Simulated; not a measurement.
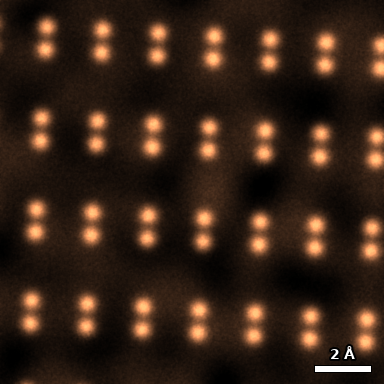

Dark-field STEM-like image of Ge (Fd-3m, No. 227) along [211]. Simulation: incoherent imaging, intensity Z^1.8 per atom, probe width 0.50 Å, thin sample. The probe carries 25 % of its weight in a tail 2.5 times as wide. Shot noise and the speckle of an amorphous layer were added. Structure: the input geometry of a calculation.

Question: Describe what the image shows.

Answer: The columns repeat on a rectangular net of 2.04 × 3.33 Å (plane group p2mm). All columns are alike (Ge). The shortest distance between visible columns is 0.83 Å in projection. Along the beam the structure repeats every 7.07 Å (by the cell; the image doesn't show it).

Run time: the run behind this (2 atoms in its input) took 1.4 s (wall time) on one thread (processor not recorded). The program was a development build.
